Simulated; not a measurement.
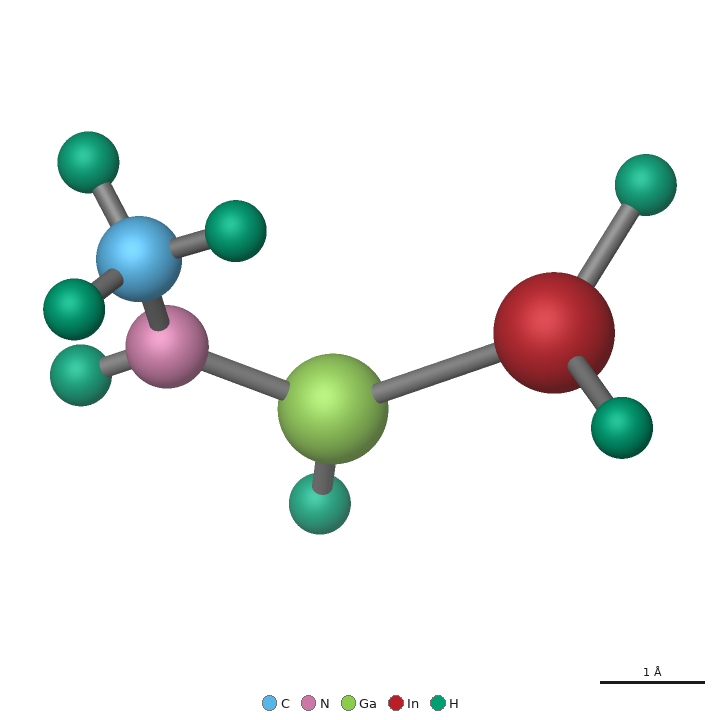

The picture shows the input geometry.

Input:

```yaml
crystal:
  periodic: [false, false, false]
  atoms:
    - {symbol: C, position_ang: [-0.873544, 1.525874, -0.095270]}
    - {symbol: N, position_ang: [0.124226, 1.075371, 0.841092]}
    - {symbol: Ga, position_ang: [0.998854, -0.524533, 0.889174]}
    - {symbol: In, position_ang: [0.415580, -2.284525, -0.952707]}
    - {symbol: H, position_ang: [-0.558497, 2.418347, -0.650559]}
    - {symbol: H, position_ang: [-1.831452, 1.756264, 0.387842]}
    - {symbol: H, position_ang: [-1.070409, 0.743716, -0.835129]}
    - {symbol: H, position_ang: [0.339368, 1.763637, 1.546391]}
    - {symbol: H, position_ang: [2.024361, -0.630169, 2.080011]}
    - {symbol: H, position_ang: [1.266869, -2.373518, -2.462817]}
    - {symbol: H, position_ang: [-0.835346, -3.470474, -0.748039]}
basis:
  gaussian: {orbitals: def2-SVP}
hamiltonian: {xc: {name: PBE}, dispersion: d3bjatm}
md: {timestep: 1 fs, n_steps: 20, ensemble: nve, temperature: 700, initial_velocities: maxwell_boltzmann, seed: 6}
```

Command:

```sh
dft run in.yaml --threads 4 --pin off --events-out ev --progress --plain --max-ram 10444MiB
```

Output (its end):

```
mean field -60172.08921801 eV, -2211.2834926548 hartree, gradient 2.7e-5 eV, S^2 0.000000; 1 other end points of the search recorded, 0 dependent functions left out
the calculation of the forces begins
reference -60172.08927149 eV, -2211.2834946202 hartree; 36, 36 occupied and 85, 85 virtual orbitals, 1407 factors
md step    20: t =    20.00 fs  T =   423.9 K  F+E_penalty+E_count = -60172.28958400 eV  E_kin = 0.493172 eV  conserved = -60171.79641152 eV  (31 SCF iters, 3 dispersion substeps)
Total energy: -60172.28963748 eV, -2211.2908579347 hartree
Atom 0 at    -0.922576     1.466999    -0.091762 Å, force    -1.324362    -0.184415    -0.243609 eV/Å
Atom 1 at     0.251696     1.200927     0.677979 Å, force     0.586198    -0.886549     0.349851 eV/Å
Atom 2 at     0.997128    -0.542817     0.944865 Å, force    -0.041020     0.900789    -0.284039 eV/Å
Atom 3 at     0.401374    -2.279847    -0.964069 Å, force     0.448152    -0.026621     0.379069 eV/Å
Atom 4 at    -1.051622     2.527198    -0.402258 Å, force     0.264091     0.220911     0.280136 eV/Å
Atom 5 at    -1.891277     1.198559     0.461574 Å, force     0.538801     0.094800    -0.671153 eV/Å
Atom 6 at    -0.884566     0.959602    -1.078169 Å, force    -0.203885    -0.423262     0.075112 eV/Å
Atom 7 at     0.322570     1.934068     1.376583 Å, force     0.538005     0.104441     0.539633 eV/Å
Atom 8 at     2.293969    -0.710695     1.917185 Å, force    -0.503634     0.184447    -0.157994 eV/Å
Atom 9 at     1.516521    -2.212007    -2.304719 Å, force     0.074836     0.153846    -0.324834 eV/Å
Atom 10 at    -0.420139    -3.800271    -0.985569 Å, force    -0.377183    -0.138386     0.057829 eV/Å
Dipole moment:    -0.280369     0.300975     0.182407 e Å
```

Self-consistency was reached.

The run behind this (11 atoms in its input) took 33 s of wall time on 4 threads of Arm Neoverse V1. The host was shared with other jobs. The program was a development build.
